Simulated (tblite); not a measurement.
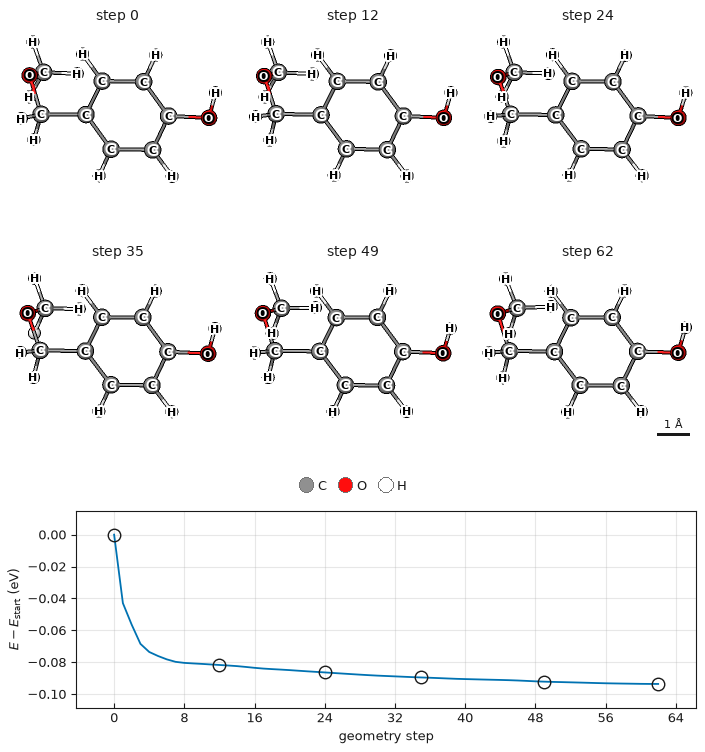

Frames of a relaxation of C8H10O2, marked on the history of the run. A ball-and-stick model, seen at a tilt.

The calculation used tblite, GFN2-xTB geometry optimisation, gas phase. 

Q: Describe the path.

A: The energy falls by 0.094 eV in 62 geometry steps. The largest move after the best rigid fit is that of an H atom, 0.32 Å. By element the largest moves are H 0.32 Å, C 0.14 Å, O 0.10 Å. Some distances before and after: C–O 1.442 → 1.412 Å, C–C 1.406 → 1.381 Å, C–H 1.105 → 1.088 Å, H–O 0.958 → 0.965 Å. Among the angles between lasting bonds that change: O–C–H 107.8° → 104.8°, C–C–H 112.4° → 109.8°. Cost: 1.1 s on 1 thread of Intel(R) Xeon(R) Processor @ 2.50GHz (shared host). From step 0 to 12: an H atom moves most (0.06 Å), energy −0.082 eV. From step 12 to 24: an H atom moves most (0.07 Å), energy −0.005 eV. From step 24 to 35: an H atom moves most (0.08 Å), energy −0.003 eV. From step 35 to 49: an H atom moves most (0.09 Å), energy −0.003 eV. From step 49 to 62: an H atom moves most (0.07 Å), energy −0.001 eV.

```
step  E − E(0), eV
   0        0.0000
   1       -0.0430
   2       -0.0564
   3       -0.0685
   4       -0.0736
   5       -0.0761
   6       -0.0782
   7       -0.0797
   8       -0.0804
   9       -0.0807
  10       -0.0811
  13       -0.0821
  15       -0.0829
  18       -0.0843
  21       -0.0853
  24       -0.0864
  26       -0.0871
  29       -0.0881
  32       -0.0889
  35       -0.0895
  37       -0.0900
  40       -0.0906
  43       -0.0910
  46       -0.0915
  48       -0.0920
  51       -0.0925
  54       -0.0929
  57       -0.0933
  59       -0.0935
  62       -0.0936
```
